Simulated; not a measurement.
# Cl on Fe(110): change of the work function

How does Cl on the longbridge site change the work function of Fe(110) as the layer fills?

Main program and level: unnamed code; plane-wave DFT, PBEsol, built-in PAW, in the first sound run; inputs show where later runs differ.

## (1) The structure

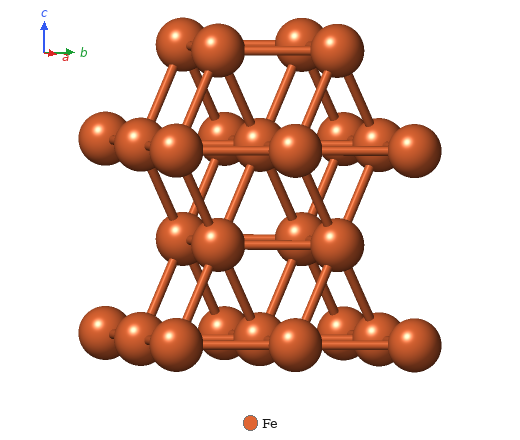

The cell as given, from the side, with the c axis up (iron orange). 2×2×1 cells are drawn. Some periodic images of atoms are drawn too.

The cell holds 4 atoms: 4 Fe. Its edges and angles: a = 2.485 Å, b = 2.485 Å, c = 24.088 Å, α = 90.0°, β = 90.0°, γ = 70.5°. Vacuum lies along c.

Structure file:

```cif
data_structure
_symmetry_space_group_name_H-M 'P 1'
_symmetry_Int_Tables_number 1
_cell_length_a 2.4855
_cell_length_b 2.4855
_cell_length_c 24.0882
_cell_angle_alpha 90.000
_cell_angle_beta 90.000
_cell_angle_gamma 70.529
_cell_volume 140.30
loop_
_atom_site_label
_atom_site_type_symbol
_atom_site_fract_x
_atom_site_fract_y
_atom_site_fract_z
_atom_site_occupancy
Fe1 Fe 0.00000 0.00000 0.37363 1
Fe2 Fe 0.50000 0.50000 0.45788 1
Fe3 Fe 0.00000 0.00000 0.54212 1
Fe4 Fe 0.50000 0.50000 0.62637 1
```

## (2) The clean slab

The bare slab comes first, as the zero from which every change is counted. The two lowest layers are held at bulk places and the upper ones relax. The dipole correction removes the false field that a one-sided slab makes across the periodic vacuum, so each face gets a flat vacuum level of its own.

Contents of input.yaml:

```yaml
crystal:
  lattice:
    - [2.029396462, -1.435, 0.0]
    - [2.029396462, 1.435, 0.0]
    - [0.0, 0.0, 24.088189386]
  atoms:
    - { symbol: Fe, position: [0.0, 0.0, 0.3736270857], spin: 2.5 }
    - { symbol: Fe, position: [0.5, 0.5, 0.4578756952], spin: 2.5 }
    - { symbol: Fe, position: [0.0, 0.0, 0.5421243048], spin: 2.5 }
    - { symbol: Fe, position: [0.5, 0.5, 0.6263729143], spin: 2.5 }
magnetization:
  spin_polarized: true
kpoints:
  mp_grid: { grid: [13, 13, 1] }
hamiltonian:
  xc: pbesol
scf:
  occupations: { method: fermi_dirac, width: 0.1 }
  convergence: { dr2_threshold: 1.0e-08 }
efield:
  axis: 3
  dipole_correction: true
  ramp_position: 0.97
  ramp_width: 0.06
relax:
  f_tol: 0.02
  max_steps: 60
  constraints: [{ sites: [0, 1] }]
output:
  write_potential: true
  write_density: true
  volumetric_format: npy
```

Started as:

```
dft run input.yaml --threads 4 --pin off --max-ram 12288MiB --backend cpu --events-out ev --progress --plain --runs-dir out
```

Numbers of over 12 decimals in the logs are rounded to 6 here.

The log of the run:

```text
Engine: dft, aarch64-unknown-linux-gnu
Pseudopotentials: kind: paw
Pseudopotential: Fe, paw, valence charge 16, recommended cutoff 420 eV (normal), Fe.paw
Functional definition: PBEsol
  exchange = pbesol_x
  correlation = pbesol_c
Crystal: 4 atoms, lattice volume = 140.298 Å³
Basis set: ecut = 420 eV, 2715 PW (Γ), exchange–correlation on 36×36×324 points (8 copies of the dense FFT grid, shifted against one another)
Bands: 45, of which v1, the nominal top of the filled ones, is band 32 counted from 1 (31 counted from 0)
Symmetry: 4 space group operations
k-points: 49 of 169
Non-local potential: Fe, projectors of the file, l = 0: 3, l = 1: 2, l = 2: 3, l = 3: 1
PAW form: soft (Blöchl's): semilocal exchange-correlation on the pseudo side does not see the compensation charge
PAW frozen core: Fe, regenerated for the run's functional, and the local potential with it (the file was generated under x = pbe(κ = 0.804, μ = 0.219515), c = pbe(β = 0.066725))
PAW one-centre angular grid: Fe, 590 points (default); XC on 64 Gauss nodes
Initial density: superposition of atomic densities (neutral atoms: chi_scale 0, normalization atom)
Starting moments: Σ|m| = 10 μB on 4 of 4 sites
Initial wavefunctions: pseudopotential atomic-orbital guess
Functional: x = pbesol(κ = 0.804, μ = 0.123457), c = pbesol(β = 0.046)
SCF iter   1: F=—  HF=-17792.960461 eV  |F-HF|=—  |Δ(HF+E_count)|=         —  Δρ=4.41e-2 (↑1.98e-2 ↓4.41e-2)  dr2=9.05e0  dr2_m=4.32e-1  M=9.625 μB ∫|m|=9.715 μB  β_m=1.00  ethr=3.10e-3  p=0.000 e·Å  D=4.69e-13 V/Å  ΔV_dip=-0.00 eV  dr2_dipole=6.01e-9  V_vac-E_F(+/−)=7.61/7.61 eV  ⟨swp⟩=11.3  Hψ=23741  notcnv=0  defer=52
Mixer restart at iter 1: flushing history
efield: sawtooth ramp at fractional position 0.9700 (set: `efield.ramp_position`, or a place that a band, a saddle search or an elastic batch's reference lends), width 0.0600; the density the first Hamiltonian is built on has a dipole p = 0.000 e·Å; the dipole correction subtracts the counter field D = 4.69e-13 V/Å, which shifts the + side's vacuum level by -0.00 eV against the − side's; the planar-averaged density in the ramp window peaks in size at 7.9e-6 e/Å³
preconditioner: auto → LDOS  [metal: Δε(μ)=0.010 eV  Ē_g=6.713 eV  σ=0.100 eV  W_gap=0.02  n_scr=18 (ndim 8)  ℏωp=17.7 eV  f_vac=0.593  D(μ)=5.34/eV (n_scr^D=20)]
spin=Collinear: LDOS preconditioning applied to the charge; magnetization (m = ρ↑ − ρ↓) channel mixes plain (no charge-response kernel on spin).
SCF iter   2: F=—  HF=-17791.229925 eV  |F-HF|=—  |Δ(HF+E_count)|=    1.73e0  Δρ=1.27e-2 (↑1.27e-2 ↓9.53e-3)  dr2=8.57e-1  dr2_m=9.03e-2  M=9.702 μB ∫|m|=9.954 μB  β_m=0.33  ethr=3.10e-3  p=-0.000 e·Å  D=-4.18e-7 V/Å  ΔV_dip=0.00 eV  dr2_dipole=1.89e-5  V_vac-E_F(+/−)=6.53/6.53 eV  ⟨swp⟩=3.3  Hψ=9603  notcnv=0  defer=177
density mixer auto → msr1: a metal under ldos (density of states about μ 2.98 of a free-electron gas's, 18 screened modes)
SCF iter   3: F=—  HF=-17792.151937 eV  |F-HF|=—  |Δ(HF+E_count)|=   9.22e-1  Δρ=6.81e-3 (↑6.81e-3 ↓5.30e-3)  dr2=1.39e-1  dr2_m=3.00e-2  M=9.694 μB ∫|m|=9.993 μB  β_m=0.47  ethr=1.34e-3  p=-0.000 e·Å  D=-6.37e-5 V/Å  ΔV_dip=0.00 eV  dr2_dipole=5.13e-8  V_vac-E_F(+/−)=5.89/5.89 eV  ⟨swp⟩=3.1  Hψ=7404  notcnv=0  defer=177
SCF iter   4: F=—  HF=-17793.004073 eV  |F-HF|=—  |Δ(HF+E_count)|=         —  Δρ=1.10e-2 (↑1.10e-2 ↓6.59e-3)  dr2=3.62e-2  dr2_m=9.54e-2  M=10.071 μB ∫|m|=10.405 μB  β_m=0.47  ethr=2.17e-4  p=-0.000 e·Å  D=-4.58e-5 V/Å  ΔV_dip=0.00 eV  dr2_dipole=4.01e-7  V_vac-E_F(+/−)=5.23/5.23 eV  ⟨swp⟩=3.5  Hψ=8911  notcnv=0  defer=186
SCF iter   5: F=—  HF=-17793.167628 eV  |F-HF|=—  |Δ(HF+E_count)|=   1.64e-1  Δρ=5.52e-3 (↑5.52e-3 ↓3.84e-3)  dr2=9.56e-3  dr2_m=2.65e-2  M=10.100 μB ∫|m|=10.442 μB  β_m=0.73  ethr=5.65e-5  p=-0.000 e·Å  D=-3.95e-5 V/Å  ΔV_dip=0.00 eV  dr2_dipole=4.51e-6  V_vac-E_F(+/−)=5.00/5.00 eV  ⟨swp⟩=3.1  Hψ=9796  notcnv=0  defer=194
SCF iter   6: F=—  HF=-17793.191724 eV  |F-HF|=—  |Δ(HF+E_count)|=   2.41e-2  Δρ=2.04e-3 (↑2.04e-3 ↓6.74e-4)  dr2=7.97e-3  dr2_m=1.83e-3  M=10.171 μB ∫|m|=10.514 μB  β_m=0.70  ethr=1.49e-5  p=0.000 e·Å  D=2.95e-5 V/Å  ΔV_dip=-0.00 eV  dr2_dipole=3.15e-6  V_vac-E_F(+/−)=4.89/4.90 eV  ⟨swp⟩=2.7  Hψ=8714  notcnv=0  defer=192
SCF iter   7: F=—  HF=-17793.189156 eV  |F-HF|=—  |Δ(HF+E_count)|=   2.57e-3  Δρ=9.56e-4 (↑9.56e-4 ↓3.87e-4)  dr2=1.75e-3  dr2_m=1.39e-4  M=10.151 μB ∫|m|=10.498 μB  β_m=0.62  ethr=1.24e-5  p=-0.000 e·Å  D=-1.25e-5 V/Å  ΔV_dip=0.00 eV  dr2_dipole=8.21e-7  V_vac-E_F(+/−)=4.85/4.85 eV  ⟨swp⟩=2.2  Hψ=7376  notcnv=0  defer=189
SCF iter   8: F=—  HF=-17793.190044 eV  |F-HF|=—  |Δ(HF+E_count)|=   8.88e-4  Δρ=3.23e-4 (↑3.23e-4 ↓1.07e-4)  dr2=1.55e-4  dr2_m=2.47e-5  M=10.155 μB ∫|m|=10.502 μB  β_m=0.81  ethr=2.74e-6  p=-0.000 e·Å  D=-1.42e-6 V/Å  ΔV_dip=0.00 eV  dr2_dipole=1.35e-9  V_vac-E_F(+/−)=4.86/4.85 eV  ⟨swp⟩=2.2  Hψ=6209  notcnv=0  defer=189
SCF iter   9: F=—  HF=-17793.190364 eV  |F-HF|=—  |Δ(HF+E_count)|=   3.19e-4  Δρ=7.88e-5 (↑7.88e-5 ↓6.37e-5)  dr2=1.92e-5  dr2_m=1.51e-6  M=10.157 μB ∫|m|=10.504 μB  β_m=0.91  ethr=2.43e-7  p=-0.000 e·Å  D=-9.79e-6 V/Å  ΔV_dip=0.00 eV  dr2_dipole=4.43e-7  V_vac-E_F(+/−)=4.86/4.86 eV  ⟨swp⟩=3.0  Hψ=8726  notcnv=0  defer=189
SCF iter  10: F=—  HF=-17793.190378 eV  |F-HF|=—  |Δ(HF+E_count)|=   1.47e-5  Δρ=6.14e-5 (↑6.14e-5 ↓3.17e-5)  dr2=1.13e-5  dr2_m=1.16e-6  M=10.158 μB ∫|m|=10.505 μB  β_m=0.72  ethr=3.00e-8  p=0.000 e·Å  D=1.54e-5 V/Å  ΔV_dip=-0.00 eV  dr2_dipole=1.31e-6  V_vac-E_F(+/−)=4.86/4.86 eV  ⟨swp⟩=2.7  Hψ=8198  notcnv=0  defer=189
SCF iter  11: F=—  HF=-17793.190376 eV  |F-HF|=—  |Δ(HF+E_count)|=   2.38e-6  Δρ=1.17e-5 (↑1.03e-5 ↓1.17e-5)  dr2=4.79e-7  dr2_m=7.07e-8  M=10.158 μB ∫|m|=10.505 μB  β_m=0.73  ethr=1.76e-8  p=-0.000 e·Å  D=-3.97e-6 V/Å  ΔV_dip=0.00 eV  dr2_dipole=2.02e-8  V_vac-E_F(+/−)=4.86/4.86 eV  ⟨swp⟩=2.1  Hψ=5999  notcnv=0  defer=189
SCF iter  12: F=—  HF=-17793.190376 eV  |F-HF|=—  |Δ(HF+E_count)|=  4.00e-11  Δρ=4.28e-6 (↑4.28e-6 ↓3.53e-6)  dr2=1.98e-7  dr2_m=9.20e-9  M=10.159 μB ∫|m|=10.506 μB  β_m=0.70  ethr=7.49e-10  p=0.000 e·Å  D=1.68e-6 V/Å  ΔV_dip=-0.00 eV  dr2_dipole=1.71e-10  V_vac-E_F(+/−)=4.86/4.86 eV  ⟨swp⟩=3.0  Hψ=7482  notcnv=0  defer=189
SCF iter  13: F=—  HF=-17793.190376 eV  |F-HF|=—  |Δ(HF+E_count)|=   2.12e-8  Δρ=1.77e-6 (↑1.77e-6 ↓1.59e-6)  dr2=2.78e-8  dr2_m=2.81e-9  M=10.159 μB ∫|m|=10.506 μB  β_m=0.85  ethr=3.09e-10  p=-0.000 e·Å  D=-2.70e-7 V/Å  ΔV_dip=0.00 eV  dr2_dipole=4.37e-9  V_vac-E_F(+/−)=4.86/4.86 eV  ⟨swp⟩=2.4  Hψ=5920  notcnv=0  defer=189
[...]
preconditioner: auto → LDOS  [metal: Δε(μ)=0.008 eV  Ē_g=6.399 eV  σ=0.100 eV  W_gap=0.02  n_scr=12 (ndim 8)  ℏωp=17.7 eV  f_vac=0.613  D(μ)=5.03/eV (n_scr^D=18)]
spin=Collinear: LDOS preconditioning applied to the charge; magnetization (m = ρ↑ − ρ↓) channel mixes plain (no charge-response kernel on spin).
SCF iter   2: F=—  HF=-17793.253645 eV  |F-HF|=—  |Δ(HF+E_count)|=   6.12e-5  Δρ=2.02e-4 (↑2.02e-4 ↓1.84e-4)  dr2=6.73e-4  dr2_m=6.55e-6  M=9.782 μB ∫|m|=10.098 μB  β_m=0.33  ethr=2.78e-6  p=0.001 e·Å  D=1.59e-3 V/Å  ΔV_dip=-0.04 eV  dr2_dipole=2.76e-4  V_vac-E_F(+/−)=4.82/4.86 eV  ⟨swp⟩=2.0  Hψ=6231  notcnv=0  defer=205
density mixer auto → msr1: a metal under ldos (density of states about μ 2.80 of a free-electron gas's, 18 screened modes)
SCF iter   3: F=—  HF=-17793.253633 eV  |F-HF|=—  |Δ(HF+E_count)|=   1.14e-5  Δρ=1.89e-4 (↑1.89e-4 ↓6.52e-5)  dr2=1.27e-4  dr2_m=1.39e-5  M=9.784 μB ∫|m|=10.100 μB  β_m=0.54  ethr=1.05e-6  p=0.001 e·Å  D=1.47e-3 V/Å  ΔV_dip=-0.04 eV  dr2_dipole=3.84e-5  V_vac-E_F(+/−)=4.83/4.86 eV  ⟨swp⟩=1.6  Hψ=4784  notcnv=0  defer=205
SCF iter   4: F=—  HF=-17793.253665 eV  |F-HF|=—  |Δ(HF+E_count)|=   3.17e-5  Δρ=9.93e-5 (↑9.93e-5 ↓4.80e-5)  dr2=4.51e-5  dr2_m=4.47e-6  M=9.783 μB ∫|m|=10.099 μB  β_m=0.51  ethr=1.99e-7  p=0.001 e·Å  D=1.56e-3 V/Å  ΔV_dip=-0.04 eV  dr2_dipole=8.12e-6  V_vac-E_F(+/−)=4.82/4.86 eV  ⟨swp⟩=1.9  Hψ=5552  notcnv=0  defer=205
SCF iter   5: F=—  HF=-17793.253673 eV  |F-HF|=—  |Δ(HF+E_count)|=   8.16e-6  Δρ=3.02e-5 (↑3.02e-5 ↓1.88e-5)  dr2=4.65e-6  dr2_m=5.26e-7  M=9.783 μB ∫|m|=10.099 μB  β_m=0.61  ethr=7.05e-8  p=0.001 e·Å  D=1.60e-3 V/Å  ΔV_dip=-0.04 eV  dr2_dipole=6.45e-7  V_vac-E_F(+/−)=4.82/4.86 eV  ⟨swp⟩=2.0  Hψ=5977  notcnv=0  defer=205
SCF iter   6: F=—  HF=-17793.253676 eV  |F-HF|=—  |Δ(HF+E_count)|=   2.67e-6  Δρ=1.80e-5 (↑1.80e-5 ↓1.03e-5)  dr2=5.19e-7  dr2_m=1.32e-7  M=9.783 μB ∫|m|=10.099 μB  β_m=0.55  ethr=7.27e-9  p=0.001 e·Å  D=1.68e-3 V/Å  ΔV_dip=-0.04 eV  dr2_dipole=2.67e-8  V_vac-E_F(+/−)=4.82/4.86 eV  ⟨swp⟩=2.0  Hψ=6100  notcnv=0  defer=205
SCF iter   7: F=—  HF=-17793.253676 eV  |F-HF|=—  |Δ(HF+E_count)|=   4.77e-7  Δρ=7.52e-6 (↑7.52e-6 ↓5.66e-6)  dr2=5.69e-7  dr2_m=4.33e-8  M=9.783 μB ∫|m|=10.099 μB  β_m=0.60  ethr=8.11e-10  p=0.001 e·Å  D=1.71e-3 V/Å  ΔV_dip=-0.04 eV  dr2_dipole=1.97e-7  V_vac-E_F(+/−)=4.81/4.86 eV  ⟨swp⟩=2.9  Hψ=8010  notcnv=0  defer=205
SCF iter   8: F=—  HF=-17793.253677 eV  |F-HF|=—  |Δ(HF+E_count)|=   2.49e-7  Δρ=7.65e-6 (↑7.65e-6 ↓3.69e-6)  dr2=1.40e-7  dr2_m=2.79e-8  M=9.783 μB ∫|m|=10.099 μB  β_m=0.57  ethr=8.11e-10  p=0.001 e·Å  D=1.73e-3 V/Å  ΔV_dip=-0.04 eV  dr2_dipole=7.82e-10  V_vac-E_F(+/−)=4.81/4.86 eV  ⟨swp⟩=2.0  Hψ=6156  notcnv=0  defer=205
SCF iter   9: F=—  HF=-17793.253677 eV  |F-HF|=—  |Δ(HF+E_count)|=   1.47e-8  Δρ=3.40e-6 (↑3.40e-6 ↓1.82e-6)  dr2=3.91e-8  dr2_m=6.43e-9  M=9.783 μB ∫|m|=10.099 μB  β_m=0.77  ethr=2.18e-10  p=0.001 e·Å  D=1.76e-3 V/Å  ΔV_dip=-0.04 eV  dr2_dipole=8.28e-9  V_vac-E_F(+/−)=4.81/4.86 eV  ⟨swp⟩=2.0  Hψ=6086  notcnv=0  defer=205
SCF iter  10: F=—  HF=-17793.253677 eV  |F-HF|=—  |Δ(HF+E_count)|=   9.81e-9  Δρ=2.43e-6 (↑2.43e-6 ↓8.60e-7)  dr2=1.23e-8  dr2_m=1.99e-9  M=9.783 μB ∫|m|=10.099 μB  β_m=0.62  ethr=6.10e-11  p=0.001 e·Å  D=1.75e-3 V/Å  ΔV_dip=-0.04 eV  dr2_dipole=7.43e-11  V_vac-E_F(+/−)=4.81/4.86 eV  ⟨swp⟩=2.6  Hψ=7169  notcnv=0  defer=205
SCF iter  11: F=—  HF=-17793.253677 eV  |F-HF|=—  |Δ(HF+E_count)|=   1.16e-9  Δρ=6.40e-7 (↑6.40e-7 ↓2.38e-7)  dr2=1.17e-9  dr2_m=1.60e-10  M=9.783 μB ∫|m|=10.099 μB  β_m=0.59  ethr=1.92e-11  p=0.001 e·Å  D=1.76e-3 V/Å  ΔV_dip=-0.04 eV  dr2_dipole=2.92e-10  V_vac-E_F(+/−)=4.81/4.86 eV  ⟨swp⟩=2.5  Hψ=6871  notcnv=0  defer=205
SCF iter  12: F=-17793.253677 eV  HF=-17793.253677 eV  |F-HF|=5.24e-9  |Δ(HF+E_count)|=   1.90e-9  Δρ=9.88e-7 (↑5.28e-7 ↓9.88e-7)  dr2=5.78e-9  dr2_m=1.06e-10  M=9.783 μB ∫|m|=10.099 μB  ethr=1.84e-12  p=0.001 e·Å  D=1.76e-3 V/Å  ΔV_dip=-0.04 eV  dr2_dipole=5.23e-10  V_vac-E_F(+/−)=4.81/4.86 eV  ⟨swp⟩=5.9  Hψ=24781  notcnv=0
SCF 4 converged in 12 iterations: F = -17793.253677 eV  dr2 = 5.78e-9
relax step   4: F+E_penalty+E_count = -17793.25367659 eV  Δ(F+E_penalty+E_count) = -1.744e-4 eV  max|allowed force component| = 1.493e-3 eV/Å  Δτ_max = 0.0114 Å  (12 SCF iters, accepted)
NSCF: frozen V_eff on 49 k-points
the band table was solved once a step of the walk had ended and its energy, with any forces and stress, was formed, with the checks that follow a solve (25018 applications of the Hamiltonian). They found nothing against the state; the energy, forces and stress were not computed again (output.eigenvalues in the input reference)
WARN: The output density's exchange-correlation potential varies sharply where the density is thin. Do not read a vacuum level from v_tot or v_xc, or from such a field of the output density. On a cell that repeats whose density bears no net charge and no dipole along the vacuum's axis use v_es (v_loc + v_h of the components); under efield.dipole_correction with no amplitude use v_es + v_field, which holds any externa [...]
SCF converged after 12 iterations
Magnetization: 9.7828 μB (36.8914 up, 27.1086 down)
Absolute magnetization: 10.0994 μB (∫|ρ↑−ρ↓|, with the PAW one-centre terms)
Spin contamination: 0.1556 ħ² per cell (⟨S²⟩ above its minimum at these occupations)
Per-site moments (μB) at R_I (Å): [(2.647490, 1.025266), (2.311856, 0.994297), (2.215663, 0.980698), (2.525692, 0.980698)]
Free energy (F): -17793.253677 eV
Harris-Foulkes:  -17793.253677 eV  (|F-HF|=5.24e-9)
Internal energy: -17793.089986 eV  (E = F + TS)
E sigma→0 (E₀):  -17793.171831 eV
Entropy (-TS):   -0.163691 eV (-40.923 meV/atom)
Fermi energy:    2.824836 eV
Dipole field:    D = 0.001792 V/Å  (p = 0.001389 e·Å, saw-weighted, corrected)
Work function:   Φ+ = 4.8126 eV   Φ− = 4.8558 eV
Levels:          The Fermi level and band energies are counted from a zero that moves with the ramp; work functions are not
--- Per-component energies (eV) ---
  E_band       = -1842.120899
  E_kinetic    = 1397.843481
  E_local      = -127499.375989  (includes V_loc(G=0)·N_el)
  E_nonlocal   = 887.936918
  E_hartree    = 62585.168369
  E_xc         = -464.153181
  E_vxc        = -599.949481  (∫ρ·V_xc dr)
  E_paw        = -5345.226486  (= ΣΔE_a)
  E_vpaw       = -1198.916318  (= ΣTr[D̂ρ^β])
  E_aug_tail   = 0.003245  (compensation charges beyond the density's cutoff)
  E_efield     = 0.000001  (sawtooth field / dipole correction)
  E_vefield    = 0.009154  (∫n·V_field dr)
  E_ewald      = 50643.996850
  E_core_change = 0.716807  (= ΣΔE_core)
  E_smearing   = -0.163691  (= −TS)
  E_closure    = 0.000000  (closes the sum)
  Σ components = -17793.253677   (vs F -17793.253677, Δ=0.00e0)
--- Forces (eV/Å), atoms counted from 1 ---
  atom   1  Fe     0.00000000     0.00000000     0.62242021
  atom   2  Fe     0.00000000     0.00000000    -0.61968526
  atom   3  Fe     0.00000000     0.00000000    -0.00149281
  atom   4  Fe     0.00000000     0.00000000    -0.00126568
  max |Σ_I F_I| component: 2.35e-5 eV/Å
--- Band table (eV; the first three rows and the last of 98) ---
  k-point 0 ↑: bands = [... 28 lower, 1.1912, 1.4985, 1.6061, 1.6677, 1.6762, 1.6956, 1.7101, 1.7701, ... 9 higher]
  k-point 1 ↑: bands = [... 28 lower, 1.2689, 1.3476, 1.4704, 1.5535, 1.6443, 1.6826, 1.7152, 1.7843, ... 9 higher]
  k-point 2 ↑: bands = [... 28 lower, 1.0664, 1.1834, 1.4290, 1.4461, 1.6408, 1.6836, 1.6964, 1.7493, ... 9 higher]
  k-point 48 ↓: bands = [... 28 lower, 4.1138, 4.2183, 4.3772, 4.9112, 4.9430, 5.0337, 5.2130, 5.3072, ... 9 higher]
--- Relaxed structure (4 steps of the walk, 4 accepted, 0 SCFs on fresh bases) ---
  F+E_penalty+E_count = -17793.25367659 eV   max|allowed force component| = 1.493e-3 eV/Å
  atoms:
    - { symbol: Fe, position: [0.0, 0.0, 0.373627] }
    - { symbol: Fe, position: [0.5, 0.5, 0.457876] }
    - { symbol: Fe, position: [0.0, 0.0, 0.538277] }
    - { symbol: Fe, position: [0.5, 0.5, 0.616968] }
```

Elapsed: 93 s, on 4 threads of Arm Neoverse V1, shared host; peak memory 0.74 GiB.

Relaxation path:

```
step  energy less that of the first step (eV)  largest force component (eV/Å)
   1                                   0.0000                          0.5911
   2                                  -0.0430                          0.3563
   3                                  -0.0631                          0.0395
   4                                  -0.0633                          0.0015
```

The run keeps the 4 symmetry operations that it works with, so distortions that break them were not tested.

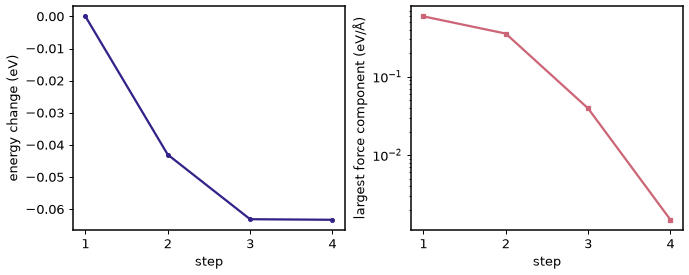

Energy and largest force along the relaxation.

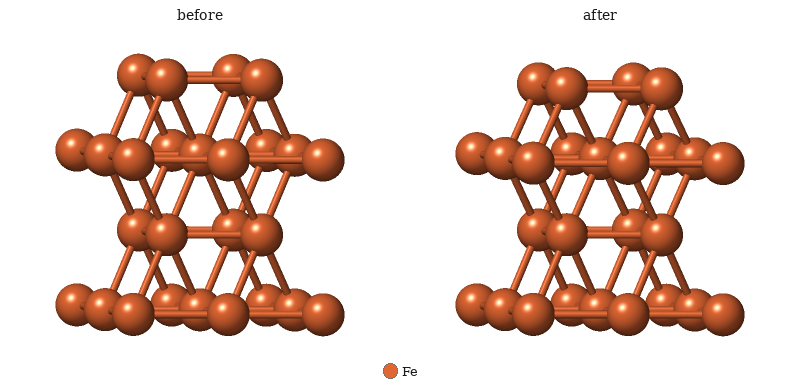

The structure before and after the relaxation, drawn at the same scale.

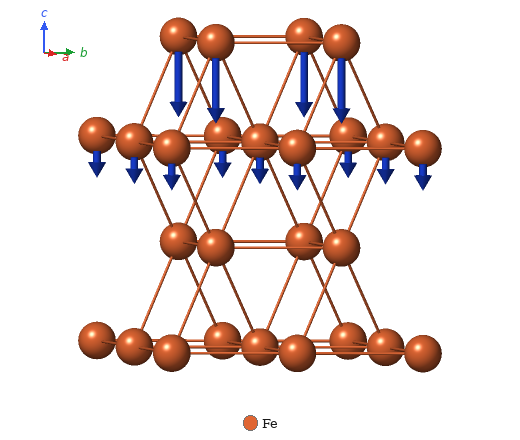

Displacements in the relaxation, exaggerated; the longest in the cell stands for 0.23 Å. 2×2×1 cells are drawn. Some periodic images of atoms are drawn too.

The atoms that moved most (Å):

```
atom     dx     dy      dz  length
 Fe4  0.000  0.000  -0.227   0.227
 Fe3  0.000  0.000  -0.093   0.093
```

Final coordinates:

```xyz
4
Lattice="2.0294 -1.4350 0.0000 2.0294 1.4350 0.0000 0.0000 0.0000 24.0882" Properties=species:S:1:pos:R:3
Fe    0.0000    0.0000    9.0000
Fe    2.0294    0.0000   11.0294
Fe    0.0000    0.0000   12.9661
Fe    2.0294    0.0000   14.8616
```

Numbers from this step:

| Quantity | Value |
| --- | --- |
| energy at zero smearing | -17793.1718 eV |
| total moment | 9.783 μB |
| site moments | 2.647, 2.312, 2.216, 2.526 μB |
| work function, upper face | 4.813 eV |
| work function, lower face | 4.856 eV |
| dipole along the normal | 0.001389 e·Å |
| step between the vacuum levels | -0.04314 eV |

(Continued in part 2 of 6.)

[Logs are printed without paths, hosts, clocks, repeated set-up lines and the standing remarks that a program may print on its own settings, such as how far it seeks lower states.]

[Hosts, paths, dates, database ids (printed as entryN), source tags and the programs' standing remarks are cut or masked in the printed files.]

[Maps of the electrostatic potential energy from the program leave out the sawtooth potential of an applied field or a dipole correction, so their vacuum need not be flat; planar profiles and work functions include it.]
